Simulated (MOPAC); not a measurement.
# C2H5AlN2 (SMILES C#[C][Al]([NH2])[NH2]) at PM6-D3H4X

Aim: the vertical ionisation energy of C2H5AlN2 at PM6-D3H4X, from 2 runs. 

The calculation is run with MOPAC 23.2.5.

5 further runs of the same task are left out: 5 set aside as unsound or not needed.

## (1) Starting point

C2H5AlN2 has 10 atoms, charge 0, and is taken as a singlet. As SMILES, `C#[C][Al]([NH2])[NH2]`. The shape was relaxed beforehand at PM6-D3H4X.

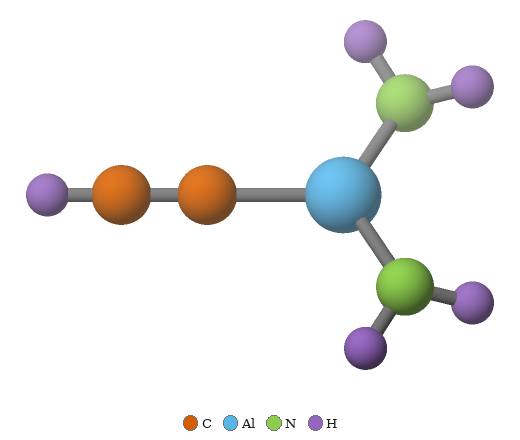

Viewed from a chosen angle; carbon orange, aluminium blue, nitrogen green, hydrogen purple.

## (2) The harmonic vibrations at PM6-D3H4X

The input, mol.mop:

```
PM6-D3H4X FORCE THERMO AUX(PRECISION=6) T=10M THREADS=1
C2H5AlN2 charge 0

C     -2.350519 +1     1.209744 +1     0.863401 +1
C     -1.338139 +1     0.687464 +1     0.491633 +1
Al     0.265850 +1    -0.139351 +1    -0.096879 +1
N      0.288524 +1    -1.901282 +1    -0.342523 +1
N      1.701170 +1     0.871386 +1    -0.386025 +1
H     -3.222487 +1     1.659491 +1     1.183536 +1
H      0.972886 +1    -2.238943 +1    -1.041885 +1
H     -0.640645 +1    -2.334339 +1    -0.490241 +1
H      1.698775 +1     1.784507 +1     0.102763 +1
H      2.609505 +1     0.388719 +1    -0.270168 +1
```

Command:

```console
$ mopac mol.mop
```

mol.out (excerpt; [...] marks lines left out):

```text
MOPAC v23.2.5
PM6-D3H4X CALCULATION RESULTS
[...]
           Empirical Formula: C2 H5 N2 Al  =    10 atoms
      MOLECULAR POINT GROUP   :   C2
[...]
 DIPOLE           X         Y         Z       TOTAL
 POINT-CHG.     1.442     0.000     0.000     1.442
 HYBRID        -0.526     0.000    -0.000     0.526
 SUM            0.916     0.001    -0.000     0.916
          GRADIENT NORM =   0.01668
[...]
          ZERO POINT ENERGY      42.212 KCAL/MOL
[...]
 FREQUENCY           120.67         Al 3 -- N  4         +17.8% (330.3%)      3.0%
[...]
 FREQUENCY           176.02         C  1 -- C  2         +27.1% (150.1%)      0.0%
[...]
 FREQUENCY          2769.84         N  4 -- H  8         +25.5% ( 52.1%)     98.0%
[...]
 FREQUENCY          2873.94         N  5 -- H 10         +25.2% ( 48.7%)     98.6%
[...]
 FREQUENCY          2876.80         N  4 -- H  7         +25.6% ( 49.1%)     98.4%
[...]
 FREQUENCY          2898.55         C  1 -- H  6         +83.8% ( 96.4%)    100.0%
[...]
   TEMP. (K)   PARTITION FUNCTION   H.O.F.    ENTHALPY  HEAT CAPACITY ENTROPY
                                   KCAL/MOL   CAL/MOLE    CAL/K/MOL  CAL/K/MOL
 298.00  VIB.     0.2051D+02                  2562.1670    17.4046    14.6012
         ROT.     0.7942D+05                   888.2803     2.9808    25.4014
         INT.     0.1629D+07                  3450.4473    20.3854    40.0026
         TRA.     0.7450D+27                  1480.4672     4.9680    39.1981
         TOT.                       57.143    4930.9144    25.3534    79.2006
 200.00  VIB.     0.5045D+01                  1104.6608    12.1999     8.7394
         ROT.     0.4367D+05                   596.1613     2.9808    24.2127
[...]
           FORCE CONSTANT IN CARTESIAN COORDINATES (Millidynes/A)
    ATOM   CHEMICAL       X               Y               Z
   NUMBER   SYMBOL  FORCE CONSTANT  FORCE CONSTANT  FORCE CONSTANT
      1       C       23.799496        1.029697        1.043950
      2       C       24.923739        0.695297        0.620859
      3      Al        7.564192        6.004703        2.920387
      4       N        6.323383        6.647605        2.115892
      5       N        6.322598        6.648155        2.116127
      6       H        4.447205        0.353810        0.355399
      7       H        3.927690        1.057022        0.699699
      8       H        1.933194        3.343480        0.422220
      9       H        1.934046        3.342474        0.422374
     10       H        3.926764        1.057526        0.700121
[...]
 * JOB ENDED NORMALLY *
[...]
```

Wall time 0.1 s (1 thread of Intel Xeon 6975P-C (Granite Rapids), shared host).

## (3) The doublet cation: a single-point energy at PM6-D3H4X

The input, input.mop:

```
disp charge=1 uhf 1scf pm6-d3h4x threads=1 aux(precision=6)
C2H5AlN2, PM6-D3H4X

C     -2.350519 +1     1.209744 +1     0.863401 +1
C     -1.338139 +1     0.687464 +1     0.491633 +1
Al     0.265850 +1    -0.139351 +1    -0.096879 +1
N      0.288524 +1    -1.901282 +1    -0.342523 +1
N      1.701170 +1     0.871386 +1    -0.386025 +1
H     -3.222487 +1     1.659491 +1     1.183536 +1
H      0.972886 +1    -2.238943 +1    -1.041885 +1
H     -0.640645 +1    -2.334339 +1    -0.490241 +1
H      1.698775 +1     1.784507 +1     0.102763 +1
H      2.609505 +1     0.388719 +1    -0.270168 +1
```

Command:

```console
$ mopac input.mop
```

input.out (excerpt; [...] marks lines left out):

```text
MOPAC v23.2.5
PM6-D3H4X CALCULATION RESULTS
[...]
           Empirical Formula: C2 H5 N2 Al  =    10 atoms
      MOLECULAR POINT GROUP   :   C2
[...]
     SCF FIELD WAS ACHIEVED
[...]
     *    WARNING - An energy term is incorrect or missing!
     *    FINAL HEAT OF FORMATION     =    268.44057 KCAL/MOL
     *    SUM OF CONTRIBUTIONS TO HoF =    256.44057 KCAL/MOL
     *                     DIFFERENCE =     12.00000 KCAL/MOL
          TOTAL ENERGY            =       -713.02906 EV
          ELECTRONIC ENERGY       =      -2206.79850 EV
          CORE-CORE REPULSION     =       1493.76944 EV
          COSMO AREA              =        131.58 SQUARE ANGSTROMS
          COSMO VOLUME            =        117.84 CUBIC ANGSTROMS
          IONIZATION POTENTIAL    =         13.619974 EV
          ALPHA SOMO LUMO (EV)    =        -14.907 -3.105
          BETA  SOMO LUMO (EV)    =        -13.620 -8.777
          NO. OF ALPHA ELECTRONS  =         13
          NO. OF BETA  ELECTRONS  =         12
[...]
              NET ATOMIC CHARGES AND DIPOLE CONTRIBUTIONS
  ATOM NO.   TYPE          CHARGE      No. of ELECS.   s-Pop       p-Pop       d-Pop
    1          C          -0.011670        4.0117     1.16341     2.84826
    2          C          -0.443976        4.4440     1.22464     3.21934
    3         Al           0.893073        2.1069     0.75826     1.27547     0.07319
    4          N          -0.367359        5.3674     1.53647     3.83089
    5          N          -0.361672        5.3617     1.53597     3.82570
    6          H           0.193864        0.8061     0.80614
    7          H           0.263242        0.7368     0.73676
    8          H           0.285539        0.7145     0.71446
    9          H           0.285528        0.7145     0.71447
   10          H           0.263429        0.7366     0.73657
 DIPOLE           X         Y         Z       TOTAL
 POINT-CHG.     4.091    -2.059    -1.494     4.818
 HYBRID         0.117    -0.055    -0.046     0.137
 SUM            4.209    -2.114    -1.540     4.955
[...]
                    (S**2)  =    0.789853
[...]
 * JOB ENDED NORMALLY *
[...]
```

It took 0.04 s on 1 thread of Intel Xeon 6975P-C (Granite Rapids), shared host.

## (4) Summary of results

At PM6-D3H4X:

```
                                          quantity           value
               run 2, PM6-D3H4X: heat of formation   57.1 kcal/mol
      run 2, PM6-D3H4X: lowest harmonic wavenumber        121 cm⁻¹
     run 2, PM6-D3H4X: highest harmonic wavenumber       2899 cm⁻¹
               run 2, PM6-D3H4X: zero-point energy    176.6 kJ/mol
                      doublet cation: total energy    -26.20333 Eh
        doublet cation: HOMO energy (over α and β)       -13.62 eV
        doublet cation: LUMO energy (over α and β)        -8.78 eV
                 doublet cation: dispersion energy    -2.92 kJ/mol
                 doublet cation: heat of formation  268.4 kcal/mol
                              doublet cation: ⟨S²⟩           0.790
vertical ionisation energy (to the doublet cation)        9.163 eV
```

What this shows: Removing an electron at fixed nuclei costs 9.16 eV (884 kJ/mol). All 24 modes (run 2, PM6-D3H4X) are real, so the shape is a minimum at this level.
